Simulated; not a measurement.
# Molecular dynamics of AlH$_{2}$ClF$_{2}$ (part 1 of 3)

- system: AlH$_{2}$ClF$_{2}$
- method: RKS PBE0-D4/def2-SVP

It belongs to a series of runs on one base structure; here: dynamics from the highest image of the converged band. Figures and captions count atoms from 1; the log counts them from 0 in places.

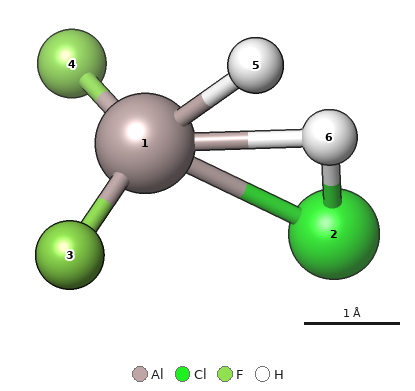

*The starting structure (ball-and-stick view, seen at a tilt; atoms are numbered from 1 in the order of the input). Sticks mark near contacts.*

Bond lengths as drawn: Al–Cl 2.39 Å, Al–F 1.65 Å, Al–H 1.64 to 1.94 Å and Cl–H 1.43 Å.

**Key numbers**

```tsv
quantity	value
outcome	finished
mean temperature over the second half	315 K
trajectory	200 steps, 100 fs
ensemble	nve
temperature in the input	300.0 K
time step	0.5 fs
potential energy (last step)	−24567.0012 eV
mean-field energy (last step)	−24566.9215 eV
largest force (length of the vector) (last step)	2.201 eV/Å
hardware	1 thread of Arm Neoverse V1, 24 GiB of memory available, shared host
wall time	8.1 min
peak memory	0.13 GiB
```

**Notes**

So short a trajectory is not equilibrated.

**Input**
```yaml
crystal:
  periodic: [false, false, false]
  atoms:
    - { symbol: Al, position_ang: [0.017697, -0.406718, -0.071519] }
    - { symbol: Cl, position_ang: [0.014758, 0.071816, 2.267738] }
    - { symbol: F, position_ang: [1.43913, 0.146501, -0.712799] }
    - { symbol: F, position_ang: [-1.434644, 0.075272, -0.700818] }
    - { symbol: H, position_ang: [0.060035, -1.919556, 0.56743] }
    - { symbol: H, position_ang: [0.046924, -1.232915, 1.684969] }
basis:
  gaussian: { orbitals: def2-SVP }
hamiltonian:
  xc: pbe0
  dispersion: d4
md:
  timestep: 0.5
  n_steps: 200
  ensemble: nve
  temperature: 300.0
  initial_velocities: maxwell_boltzmann
  seed: 5141
```

Launch command:
```bash
dft run input.yaml --threads 1 --pin off --max-ram 2048MiB --backend cpu --events-out ev --progress --plain --runs-dir out
```

**Log**
```
Engine: dft, aarch64-unknown-linux-gnu
Functional definition: PBE0
  parameter a = 0.25
  parameter kappa = 0.804
  parameter beta = 0.06672455060314922
  exchange = (1 - a)*pbe_x(kappa = kappa, mu = beta*pi^2/3) + a*exact_x
  correlation = pbe_c(beta = beta)
722 factors; integrals over basis functions are off by at most 3.1e-4 eV
mean field evaluation 1: about -24563.4841 eV, gradient 4.6e1 eV
mean field evaluation 2: about -24558.0823 eV, gradient 7.6e1 eV
mean field evaluation 4: about -24566.9292 eV, gradient 5.1e-1 eV
mean field evaluation 8: about -24566.9439 eV, gradient 7.1e-3 eV
mean field -24566.94388481 eV, -902.8185356940 hartree, gradient 2.2e-5 eV, S^2 0.000000; 0 other end points of the search recorded, 0 dependent functions left out
the calculation of the forces begins
reference -24566.94391325 eV, -902.8185367392 hartree; 25, 25 occupied and 49, 49 virtual orbitals, 722 factors
md step     0: t =     0.00 fs  T =   300.0 K  F+E_penalty+E_count = -24567.03185290 eV  E_kin = 0.155112 eV  conserved = -24566.87674090 eV  (24 SCF iters)
these checks for a lower state are left out or cut short: starts, cluster_reference, orbital_swaps, neighbouring_geometries, increment
722 factors; integrals over basis functions are off by at most 3.1e-4 eV
mean field evaluation 16: about -24566.9295 eV, gradient 3.3e-3 eV
mean field -24566.94362410 eV, -902.8185261130 hartree, gradient 1.0e-5 eV, S^2 0.000000; 0 other end points of the search recorded, 0 dependent functions left out
the calculation of the forces begins
reference -24566.94365253 eV, -902.8185271579 hartree; 25, 25 occupied and 49, 49 virtual orbitals, 722 factors
md step     1: t =     0.50 fs  T =   299.4 K  F+E_penalty+E_count = -24567.03153247 eV  E_kin = 0.154776 eV  conserved = -24566.87675627 eV  (28 SCF iters)
[... from here on the SCF iterations and repeated set-up lines of each step are left out, up to the last step ...]
md step     2: t =     1.00 fs  T =   296.1 K  F+E_penalty+E_count = -24567.02984205 eV  E_kin = 0.153074 eV  conserved = -24566.87676781 eV  (28 SCF iters)
md step     3: t =     1.50 fs  T =   289.9 K  F+E_penalty+E_count = -24567.02667777 eV  E_kin = 0.149905 eV  conserved = -24566.87677294 eV  (28 SCF iters)
md step     4: t =     2.00 fs  T =   281.0 K  F+E_penalty+E_count = -24567.02204272 eV  E_kin = 0.145274 eV  conserved = -24566.87676882 eV  (28 SCF iters)
md step     5: t =     2.50 fs  T =   269.5 K  F+E_penalty+E_count = -24567.01608574 eV  E_kin = 0.139333 eV  conserved = -24566.87675323 eV  (28 SCF iters)
md step     6: t =     3.00 fs  T =   256.1 K  F+E_penalty+E_count = -24567.00912981 eV  E_kin = 0.132404 eV  conserved = -24566.87672563 eV  (28 SCF iters)
md step     7: t =     3.50 fs  T =   241.7 K  F+E_penalty+E_count = -24567.00167322 eV  E_kin = 0.124985 eV  conserved = -24566.87668837 eV  (28 SCF iters)
md step     8: t =     4.00 fs  T =   227.6 K  F+E_penalty+E_count = -24566.99434777 eV  E_kin = 0.117701 eV  conserved = -24566.87664718 eV  (29 SCF iters)
md step     9: t =     4.50 fs  T =   215.1 K  F+E_penalty+E_count = -24566.98782717 eV  E_kin = 0.111217 eV  conserved = -24566.87661034 eV  (29 SCF iters)
md step    10: t =     5.00 fs  T =   205.2 K  F+E_penalty+E_count = -24566.98269826 eV  E_kin = 0.106111 eV  conserved = -24566.87658689 eV  (29 SCF iters)
md step    11: t =     5.50 fs  T =   198.7 K  F+E_penalty+E_count = -24566.97932641 eV  E_kin = 0.102743 eV  conserved = -24566.87658339 eV  (23 SCF iters)
md step    12: t =     6.00 fs  T =   195.7 K  F+E_penalty+E_count = -24566.97776098 eV  E_kin = 0.101160 eV  conserved = -24566.87660088 eV  (23 SCF iters)
md step    13: t =     6.50 fs  T =   195.5 K  F+E_penalty+E_count = -24566.97772153 eV  E_kin = 0.101087 eV  conserved = -24566.87663488 eV  (24 SCF iters)
md step    14: t =     7.00 fs  T =   197.3 K  F+E_penalty+E_count = -24566.97867490 eV  E_kin = 0.101999 eV  conserved = -24566.87667557 eV  (24 SCF iters)
md step    15: t =     7.50 fs  T =   199.7 K  F+E_penalty+E_count = -24566.97998673 eV  E_kin = 0.103275 eV  conserved = -24566.87671160 eV  (24 SCF iters)
md step    16: t =     8.00 fs  T =   201.8 K  F+E_penalty+E_count = -24566.98109673 eV  E_kin = 0.104364 eV  conserved = -24566.87673317 eV  (29 SCF iters)
md step    17: t =     8.50 fs  T =   202.9 K  F+E_penalty+E_count = -24566.98166778 eV  E_kin = 0.104932 eV  conserved = -24566.87673559 eV  (26 SCF iters)
md step    18: t =     9.00 fs  T =   203.0 K  F+E_penalty+E_count = -24566.98166675 eV  E_kin = 0.104948 eV  conserved = -24566.87671864 eV  (28 SCF iters)
md step    19: t =     9.50 fs  T =   202.5 K  F+E_penalty+E_count = -24566.98136822 eV  E_kin = 0.104682 eV  conserved = -24566.87668642 eV  (24 SCF iters)
md step    20: t =    10.00 fs  T =   202.4 K  F+E_penalty+E_count = -24566.98128924 eV  E_kin = 0.104643 eV  conserved = -24566.87664596 eV  (24 SCF iters)
md step    21: t =    10.50 fs  T =   204.0 K  F+E_penalty+E_count = -24566.98207829 eV  E_kin = 0.105473 eV  conserved = -24566.87660543 eV  (24 SCF iters)
md step    22: t =    11.00 fs  T =   208.5 K  F+E_penalty+E_count = -24566.98438521 eV  E_kin = 0.107812 eV  conserved = -24566.87657277 eV  (24 SCF iters)
md step    23: t =    11.50 fs  T =   217.0 K  F+E_penalty+E_count = -24566.98873421 eV  E_kin = 0.112179 eV  conserved = -24566.87655477 eV  (23 SCF iters)
md step    24: t =    12.00 fs  T =   229.9 K  F+E_penalty+E_count = -24566.99541575 eV  E_kin = 0.118860 eV  conserved = -24566.87655615 eV  (23 SCF iters)
md step    25: t =    12.50 fs  T =   247.2 K  F+E_penalty+E_count = -24567.00441056 eV  E_kin = 0.127831 eV  conserved = -24566.87657970 eV  (23 SCF iters)
md step    26: t =    13.00 fs  T =   268.3 K  F+E_penalty+E_count = -24567.01535287 eV  E_kin = 0.138729 eV  conserved = -24566.87662381 eV  (29 SCF iters)
md step    27: t =    13.50 fs  T =   291.8 K  F+E_penalty+E_count = -24567.02755082 eV  E_kin = 0.150867 eV  conserved = -24566.87668393 eV  (29 SCF iters)
md step    28: t =    14.00 fs  T =   315.9 K  F+E_penalty+E_count = -24567.04006839 eV  E_kin = 0.163318 eV  conserved = -24566.87675061 eV  (29 SCF iters)
md step    29: t =    14.50 fs  T =   338.6 K  F+E_penalty+E_count = -24567.05188028 eV  E_kin = 0.175071 eV  conserved = -24566.87680975 eV  (29 SCF iters)
md step    30: t =    15.00 fs  T =   358.3 K  F+E_penalty+E_count = -24567.06209081 eV  E_kin = 0.185245 eV  conserved = -24566.87684557 eV  (29 SCF iters)
md step    31: t =    15.50 fs  T =   373.9 K  F+E_penalty+E_count = -24567.07017730 eV  E_kin = 0.193332 eV  conserved = -24566.87684483 eV  (29 SCF iters)
md step    32: t =    16.00 fs  T =   385.6 K  F+E_penalty+E_count = -24567.07618729 eV  E_kin = 0.199384 eV  conserved = -24566.87680311 eV  (29 SCF iters)
md step    33: t =    16.50 fs  T =   394.7 K  F+E_penalty+E_count = -24567.08079410 eV  E_kin = 0.204064 eV  conserved = -24566.87673036 eV  (29 SCF iters)
md step    34: t =    17.00 fs  T =   403.2 K  F+E_penalty+E_count = -24567.08513343 eV  E_kin = 0.208482 eV  conserved = -24566.87665126 eV  (29 SCF iters)
md step    35: t =    17.50 fs  T =   413.6 K  F+E_penalty+E_count = -24567.09042223 eV  E_kin = 0.213825 eV  conserved = -24566.87659762 eV  (29 SCF iters)
md step    36: t =    18.00 fs  T =   427.2 K  F+E_penalty+E_count = -24567.09747766 eV  E_kin = 0.220883 eV  conserved = -24566.87659469 eV  (28 SCF iters)
md step    37: t =    18.50 fs  T =   444.2 K  F+E_penalty+E_count = -24567.10634157 eV  E_kin = 0.229693 eV  conserved = -24566.87664829 eV  (25 SCF iters)
md step    38: t =    19.00 fs  T =   463.1 K  F+E_penalty+E_count = -24567.11619881 eV  E_kin = 0.239458 eV  conserved = -24566.87674104 eV  (29 SCF iters)
md step    39: t =    19.50 fs  T =   481.2 K  F+E_penalty+E_count = -24567.12564274 eV  E_kin = 0.248802 eV  conserved = -24566.87684051 eV  (29 SCF iters, 3 dispersion substeps)
md step    40: t =    20.00 fs  T =   495.6 K  F+E_penalty+E_count = -24567.13316837 eV  E_kin = 0.256254 eV  conserved = -24566.87691388 eV  (29 SCF iters, 3 dispersion substeps)
md step    41: t =    20.50 fs  T =   504.3 K  F+E_penalty+E_count = -24567.13767553 eV  E_kin = 0.260735 eV  conserved = -24566.87694037 eV  (29 SCF iters, 3 dispersion substeps)
md step    42: t =    21.00 fs  T =   506.5 K  F+E_penalty+E_count = -24567.13879173 eV  E_kin = 0.261875 eV  conserved = -24566.87691632 eV  (29 SCF iters, 3 dispersion substeps)
md step    43: t =    21.50 fs  T =   503.0 K  F+E_penalty+E_count = -24567.13693473 eV  E_kin = 0.260082 eV  conserved = -24566.87685253 eV  (29 SCF iters, 3 dispersion substeps)
md step    44: t =    22.00 fs  T =   495.9 K  F+E_penalty+E_count = -24567.13314849 eV  E_kin = 0.256380 eV  conserved = -24566.87676799 eV  (29 SCF iters, 3 dispersion substeps)
md step    45: t =    22.50 fs  T =   487.6 K  F+E_penalty+E_count = -24567.12880719 eV  E_kin = 0.252124 eV  conserved = -24566.87668324 eV  (29 SCF iters, 3 dispersion substeps)
md step    46: t =    23.00 fs  T =   481.0 K  F+E_penalty+E_count = -24567.12528832 eV  E_kin = 0.248672 eV  conserved = -24566.87661634 eV  (29 SCF iters, 3 dispersion substeps)
md step    47: t =    23.50 fs  T =   477.9 K  F+E_penalty+E_count = -24567.12368537 eV  E_kin = 0.247106 eV  conserved = -24566.87657892 eV  (29 SCF iters, 3 dispersion substeps)
md step    48: t =    24.00 fs  T =   479.7 K  F+E_penalty+E_count = -24567.12460749 eV  E_kin = 0.248030 eV  conserved = -24566.87657752 eV  (28 SCF iters, 3 dispersion substeps)
md step    49: t =    24.50 fs  T =   486.4 K  F+E_penalty+E_count = -24567.12807754 eV  E_kin = 0.251466 eV  conserved = -24566.87661161 eV  (28 SCF iters, 3 dispersion substeps)
md step    50: t =    25.00 fs  T =   496.8 K  F+E_penalty+E_count = -24567.13354237 eV  E_kin = 0.256869 eV  conserved = -24566.87667369 eV  (28 SCF iters, 3 dispersion substeps)
md step    51: t =    25.50 fs  T =   509.1 K  F+E_penalty+E_count = -24567.13999689 eV  E_kin = 0.263247 eV  conserved = -24566.87674946 eV  (29 SCF iters, 3 dispersion substeps)
md step    52: t =    26.00 fs  T =   521.0 K  F+E_penalty+E_count = -24567.14621780 eV  E_kin = 0.269399 eV  conserved = -24566.87681901 eV  (29 SCF iters, 3 dispersion substeps)
md step    53: t =    26.50 fs  T =   530.4 K  F+E_penalty+E_count = -24567.15108201 eV  E_kin = 0.274222 eV  conserved = -24566.87686047 eV  (29 SCF iters, 3 dispersion substeps)
md step    54: t =    27.00 fs  T =   535.8 K  F+E_penalty+E_count = -24567.15391043 eV  E_kin = 0.277054 eV  conserved = -24566.87685636 eV  (29 SCF iters, 3 dispersion substeps)
md step    55: t =    27.50 fs  T =   537.5 K  F+E_penalty+E_count = -24567.15473570 eV  E_kin = 0.277934 eV  conserved = -24566.87680166 eV  (26 SCF iters, 3 dispersion substeps)
md step    56: t =    28.00 fs  T =   537.0 K  F+E_penalty+E_count = -24567.15437235 eV  E_kin = 0.277662 eV  conserved = -24566.87671006 eV  (29 SCF iters, 3 dispersion substeps)
md step    57: t =    28.50 fs  T =   536.9 K  F+E_penalty+E_count = -24567.15420081 eV  E_kin = 0.277588 eV  conserved = -24566.87661278 eV  (29 SCF iters, 3 dispersion substeps)
md step    58: t =    29.00 fs  T =   539.9 K  F+E_penalty+E_count = -24567.15568673 eV  E_kin = 0.279139 eV  conserved = -24566.87654814 eV  (29 SCF iters, 3 dispersion substeps)
md step    59: t =    29.50 fs  T =   547.8 K  F+E_penalty+E_count = -24567.15980093 eV  E_kin = 0.283257 eV  conserved = -24566.87654402 eV  (28 SCF iters, 3 dispersion substeps)
md step    60: t =    30.00 fs  T =   560.9 K  F+E_penalty+E_count = -24567.16660010 eV  E_kin = 0.289996 eV  conserved = -24566.87660361 eV  (29 SCF iters, 3 dispersion substeps)
md step    61: t =    30.50 fs  T =   577.3 K  F+E_penalty+E_count = -24567.17517798 eV  E_kin = 0.298474 eV  conserved = -24566.87670373 eV  (29 SCF iters, 3 dispersion substeps)
md step    62: t =    31.00 fs  T =   594.2 K  F+E_penalty+E_count = -24567.18401271 eV  E_kin = 0.307206 eV  conserved = -24566.87680673 eV  (29 SCF iters, 3 dispersion substeps)
md step    63: t =    31.50 fs  T =   608.6 K  F+E_penalty+E_count = -24567.19153486 eV  E_kin = 0.314657 eV  conserved = -24566.87687820 eV  (29 SCF iters, 3 dispersion substeps)
md step    64: t =    32.00 fs  T =   618.4 K  F+E_penalty+E_count = -24567.19665400 eV  E_kin = 0.319754 eV  conserved = -24566.87689980 eV  (29 SCF iters, 3 dispersion substeps)
md step    65: t =    32.50 fs  T =   623.1 K  F+E_penalty+E_count = -24567.19904707 eV  E_kin = 0.322175 eV  conserved = -24566.87687241 eV  (29 SCF iters, 3 dispersion substeps)
md step    66: t =    33.00 fs  T =   623.4 K  F+E_penalty+E_count = -24567.19915413 eV  E_kin = 0.322343 eV  conserved = -24566.87681117 eV  (29 SCF iters, 3 dispersion substeps)
md step    67: t =    33.50 fs  T =   621.3 K  F+E_penalty+E_count = -24567.19794938 eV  E_kin = 0.321212 eV  conserved = -24566.87673759 eV  (29 SCF iters, 3 dispersion substeps)
md step    68: t =    34.00 fs  T =   618.8 K  F+E_penalty+E_count = -24567.19660633 eV  E_kin = 0.319934 eV  conserved = -24566.87667254 eV  (29 SCF iters, 3 dispersion substeps)
md step    69: t =    34.50 fs  T =   618.0 K  F+E_penalty+E_count = -24567.19616504 eV  E_kin = 0.319533 eV  conserved = -24566.87663226 eV  (29 SCF iters, 3 dispersion substeps)
md step    70: t =    35.00 fs  T =   620.2 K  F+E_penalty+E_count = -24567.19727073 eV  E_kin = 0.320645 eV  conserved = -24566.87662618 eV  (24 SCF iters, 3 dispersion substeps)
md step    71: t =    35.50 fs  T =   625.4 K  F+E_penalty+E_count = -24567.20001876 eV  E_kin = 0.323362 eV  conserved = -24566.87665671 eV  (23 SCF iters, 3 dispersion substeps)
md step    72: t =    36.00 fs  T =   632.8 K  F+E_penalty+E_count = -24567.20391673 eV  E_kin = 0.327198 eV  conserved = -24566.87671890 eV  (29 SCF iters, 3 dispersion substeps)
md step    73: t =    36.50 fs  T =   640.5 K  F+E_penalty+E_count = -24567.20796795 eV  E_kin = 0.331167 eV  conserved = -24566.87680054 eV  (29 SCF iters, 3 dispersion substeps)
md step    74: t =    37.00 fs  T =   646.0 K  F+E_penalty+E_count = -24567.21087354 eV  E_kin = 0.333991 eV  conserved = -24566.87688276 eV  (25 SCF iters, 3 dispersion substeps)
md step    75: t =    37.50 fs  T =   646.8 K  F+E_penalty+E_count = -24567.21133831 eV  E_kin = 0.334396 eV  conserved = -24566.87694251 eV  (29 SCF iters, 3 dispersion substeps)
md step    76: t =    38.00 fs  T =   641.1 K  F+E_penalty+E_count = -24567.20843730 eV  E_kin = 0.331480 eV  conserved = -24566.87695762 eV  (29 SCF iters, 3 dispersion substeps)
md step    77: t =    38.50 fs  T =   628.7 K  F+E_penalty+E_count = -24567.20195776 eV  E_kin = 0.325042 eV  conserved = -24566.87691527 eV  (29 SCF iters, 3 dispersion substeps)
md step    78: t =    39.00 fs  T =   610.7 K  F+E_penalty+E_count = -24567.19258971 eV  E_kin = 0.315770 eV  conserved = -24566.87681974 eV  (29 SCF iters, 3 dispersion substeps)
md step    79: t =    39.50 fs  T =   590.2 K  F+E_penalty+E_count = -24567.18184265 eV  E_kin = 0.305146 eV  conserved = -24566.87669694 eV  (23 SCF iters, 3 dispersion substeps)
md step    80: t =    40.00 fs  T =   570.7 K  F+E_penalty+E_count = -24567.17163605 eV  E_kin = 0.295049 eV  conserved = -24566.87658707 eV  (23 SCF iters, 3 dispersion substeps)
md step    81: t =    40.50 fs  T =   555.4 K  F+E_penalty+E_count = -24567.16367069 eV  E_kin = 0.287140 eV  conserved = -24566.87653073 eV  (22 SCF iters, 3 dispersion substeps)
md step    82: t =    41.00 fs  T =   545.9 K  F+E_penalty+E_count = -24567.15882195 eV  E_kin = 0.282276 eV  conserved = -24566.87654644 eV  (22 SCF iters, 3 dispersion substeps)
md step    83: t =    41.50 fs  T =   542.0 K  F+E_penalty+E_count = -24567.15685136 eV  E_kin = 0.280228 eV  conserved = -24566.87662315 eV  (22 SCF iters, 3 dispersion substeps)
md step    84: t =    42.00 fs  T =   541.2 K  F+E_penalty+E_count = -24567.15657245 eV  E_kin = 0.279847 eV  conserved = -24566.87672569 eV  (23 SCF iters, 3 dispersion substeps)
md step    85: t =    42.50 fs  T =   540.7 K  F+E_penalty+E_count = -24567.15638358 eV  E_kin = 0.279571 eV  conserved = -24566.87681292 eV  (23 SCF iters, 3 dispersion substeps)
md step    86: t =    43.00 fs  T =   537.8 K  F+E_penalty+E_count = -24567.15490065 eV  E_kin = 0.278045 eV  conserved = -24566.87685547 eV  (23 SCF iters, 3 dispersion substeps)
md step    87: t =    43.50 fs  T =   531.1 K  F+E_penalty+E_count = -24567.15141957 eV  E_kin = 0.274575 eV  conserved = -24566.87684444 eV  (23 SCF iters, 3 dispersion substeps)
md step    88: t =    44.00 fs  T =   520.8 K  F+E_penalty+E_count = -24567.14606942 eV  E_kin = 0.269280 eV  conserved = -24566.87678944 eV  (23 SCF iters, 3 dispersion substeps)
```
